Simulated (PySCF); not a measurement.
## Electronic structure of C$_{5}$H$_{11}$FSi (SMILES CC/C(=C\[SiH3])CF) in real space

```json
{"atom": "C", "x (Å)": "-1.5484", "y (Å)": "1.2923", "z (Å)": "0.0659"}
{"atom": "C", "x (Å)": "-0.8387", "y (Å)": "0.2412", "z (Å)": "-0.7897"}
{"atom": "C", "x (Å)": "-0.0433", "y (Å)": "-0.7102", "z (Å)": "0.0595"}
{"atom": "C", "x (Å)": "1.2437", "y (Å)": "-0.5491", "z (Å)": "0.3490"}
{"atom": "Si", "x (Å)": "2.3557", "y (Å)": "0.8460", "z (Å)": "-0.2398"}
{"atom": "C", "x (Å)": "-0.8545", "y (Å)": "-1.8657", "z (Å)": "0.5831"}
{"atom": "F", "x (Å)": "-0.1532", "y (Å)": "-2.6583", "z (Å)": "1.4553"}
{"atom": "H", "x (Å)": "-0.8234", "y (Å)": "1.8460", "z (Å)": "0.6569"}
{"atom": "H", "x (Å)": "-2.2597", "y (Å)": "0.8260", "z (Å)": "0.7437"}
{"atom": "H", "x (Å)": "-2.0887", "y (Å)": "1.9913", "z (Å)": "-0.5683"}
{"atom": "H", "x (Å)": "-0.1693", "y (Å)": "0.7461", "z (Å)": "-1.4870"}
{"atom": "H", "x (Å)": "-1.5838", "y (Å)": "-0.3132", "z (Å)": "-1.3663"}
{"atom": "H", "x (Å)": "1.7003", "y (Å)": "-1.2911", "z (Å)": "0.9926"}
{"atom": "H", "x (Å)": "2.4744", "y (Å)": "0.8216", "z (Å)": "-1.7022"}
{"atom": "H", "x (Å)": "3.6753", "y (Å)": "0.6584", "z (Å)": "0.3639"}
{"atom": "H", "x (Å)": "1.8218", "y (Å)": "2.1504", "z (Å)": "0.1664"}
{"atom": "H", "x (Å)": "-1.7389", "y (Å)": "-1.5098", "z (Å)": "1.1257"}
{"atom": "H", "x (Å)": "-1.1778", "y (Å)": "-2.5158", "z (Å)": "-0.2405"}
```

Geometry: GFN2-xTB.

Method: PBE0/pcSseg-1, SCF density, gas phase, non-relativistic in PySCF 2.14.0.

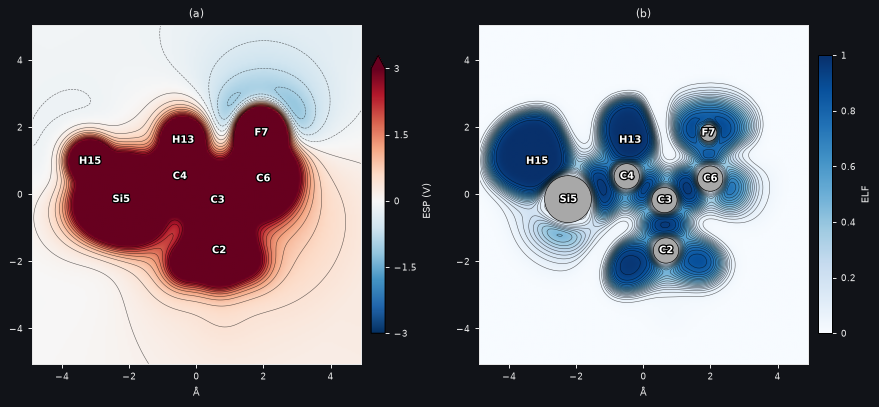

Figure 1. (a) electrostatic potential; (b) ELF on the plane of atoms C2, C3 and C6. Grey discs cover the atomic cores in the ELF map.

Q: Read the bonding off the picture.

A: The section cuts through C, Si, F and H sites. C–C (1.33 Å): the ELF peaks at about 0.95 between the atoms (a short, multiple covalent bond). C–F (1.37 Å): the ELF peaks at about 0.85 between the atoms; a polar covalent bond. C–Si (1.88 Å): the ELF peaks at about 0.95 between the atoms (localised, covalent bonding). C–H (1.08 Å): the ELF climbs to about 1 towards the hydrogen, as it does in any bond to H; a covalent bond by its length. C–C (1.50 Å): the ELF peaks at about 0.95 between the atoms, as expected for localised, covalent bonding. The ELF also peaks beside F7, away from the bonds: lone-pair regions. In this plane, outside the dense part of the molecule, the potential is most negative (−1.1 V) near F7.

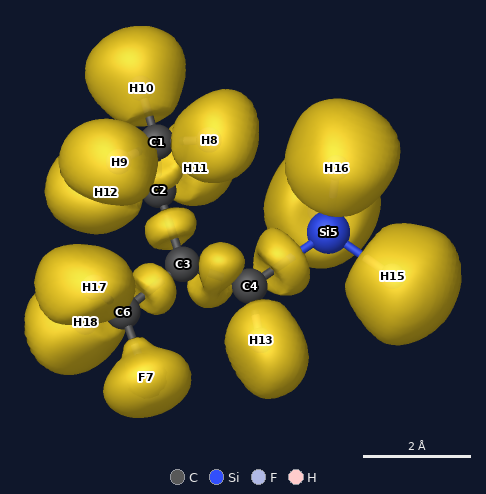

Figure 2. Isosurface of the electron localisation function at 0.75 (yellow), seen at a tilt. Core shells and regions of very low density are left out.

Q: Where are the electrons localised?

A: At this value the surface marks out four regions between bonded C–C atoms (shared pairs), one region between bonded C–Si atoms (shared pairs), eleven regions around hydrogen nuclei and one region on F in which the atom's valence shell and bonds are merged.

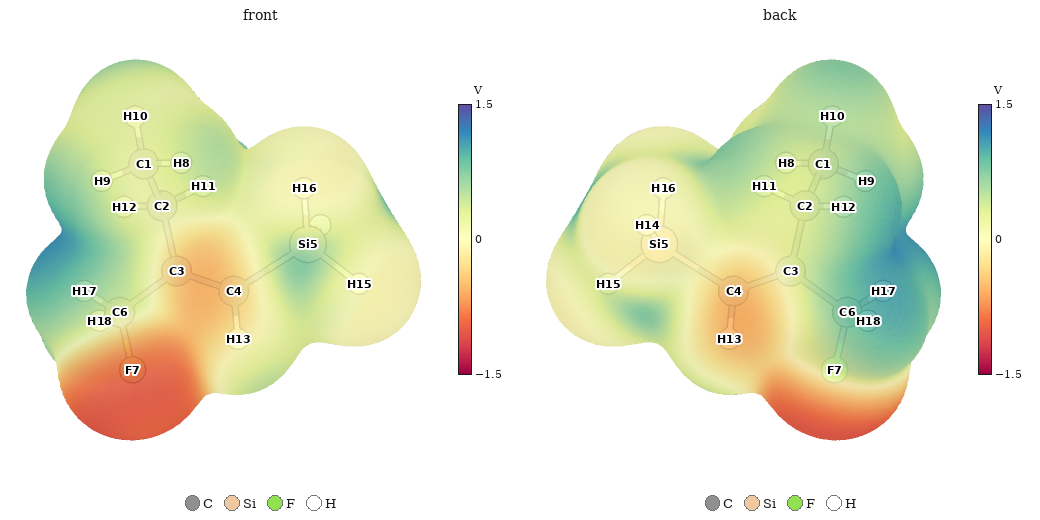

Figure 3. The molecular electrostatic potential painted on the density surface at 0.002 e/bohr³, seen from the front and from behind; red is negative and blue positive.

Q: Where is the surface potential most negative and most positive?

A: The most negative region (about −1.0 V, or −23 kcal/mol for a unit charge) lies over F7, the most positive (about +1.1 V, or +25 kcal/mol for a unit charge) over C6, H12, H17 and H18.

Q: What dipole moment does the calculation give?

A: Its dipole moment is 2.16 D.

Timing: the PBE0/pcSseg-1 NMR shielding run behind this (18 atoms in its input) needed 63 s of wall time on one thread of Arm Neoverse N1, with a peak memory of 0.83 GiB. The host was shared, so the time is rough.
